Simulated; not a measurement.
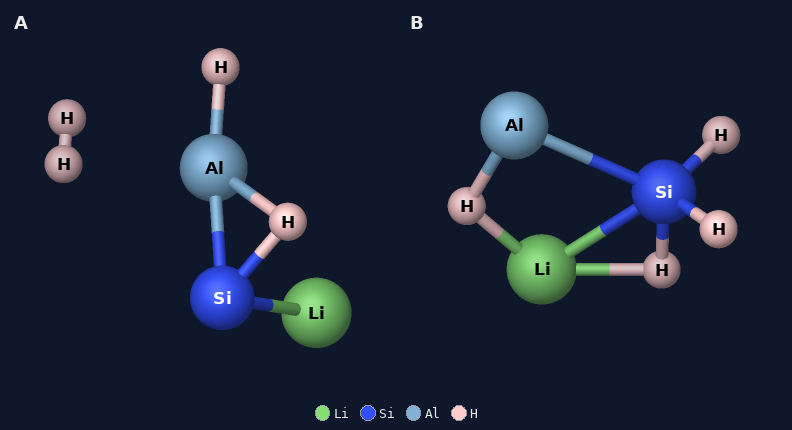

2 stationary structures of one formula. Geometries: PBE0-D4/def2-TZVP. Electronic energies: PBE0-D4/def2-TZVP, without zero-point energy. No frequency run is at hand to confirm each as a minimum. Each is one conformer, not always the lowest.

Question: Which structure is the most stable?

Answer: B is lowest (Cs); A lies 1.252 eV above it (C1).

Give E(B) − E(A) in eV at these levels too: ωB97M-V/def2-TZVPP; PBE0-D4/def2-TZVP; PBE-D4/def2-TZVPP; PBE0-D4/def2-TZVPP; RHF-CCSD(T) (frozen core)/def2-TZVPP; B3LYP-D4/def2-TZVPP; r2SCAN-D4/def2-TZVPP.

| level | E(B) − E(A) (eV) |
| --- | --- |
| ωB97M-V/def2-TZVPP | −1.392 |
| PBE0-D4/def2-TZVP | −1.252 |
| PBE-D4/def2-TZVPP | −1.124 |
| PBE0-D4/def2-TZVPP | −1.270 |
| RHF-CCSD(T) (frozen core)/def2-TZVPP | −1.244 |
| B3LYP-D4/def2-TZVPP | −1.383 |
| r2SCAN-D4/def2-TZVPP | −1.153 |

Run times: 14 timed runs behind this (inputs of 7 atoms) took 1.5 to 24 s of wall time each (median 3.9 s), on 2 threads of Arm Neoverse V1. The hosts were shared, and the program was a development build.
